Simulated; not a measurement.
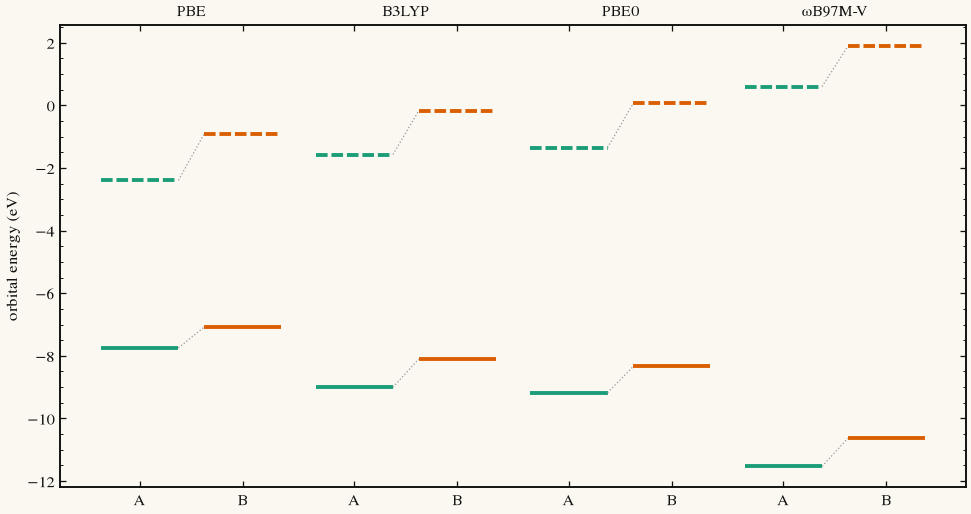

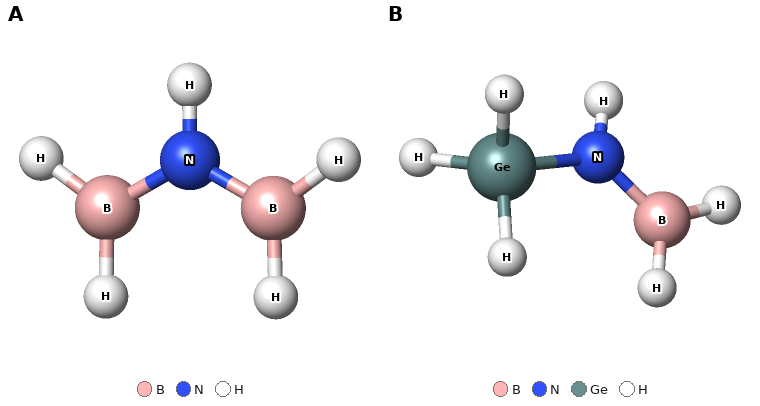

One change: A, B₂NH₅ (SMILES BNB), becomes B, BGeNH₆ (SMILES B[NH][GeH3]). BH₂ on N is replaced by GeH₃. HOMO (solid) and LUMO (dashed) computed in def2-TZVPP at PBE0-D4/def2-TZVP geometries, both minima by their frequencies, gas phase. Empty levels above zero depend strongly on the basis.

> What does the change do to HOMO and LUMO?

PBE: the HOMO rises by 0.67 eV, the LUMO rises by 1.48 eV, and the separation goes from 5.35 to 6.17 eV. B3LYP: the HOMO rises by 0.90 eV, the LUMO rises by 1.40 eV, and the separation goes from 7.43 to 7.93 eV. PBE0: the HOMO rises by 0.84 eV, the LUMO rises by 1.41 eV, and the separation goes from 7.83 to 8.40 eV. ωB97M-V: the HOMO rises by 0.90 eV, the LUMO rises by 1.28 eV, and the separation goes from 12.13 to 12.52 eV.

> Do the functionals agree on the effect?

They agree on the direction for both levels; the HOMO shift lies between 0.67 and 0.90 eV and the LUMO shift between 1.28 and 1.48 eV, while the separations themselves differ by up to 6.8 eV between functionals.
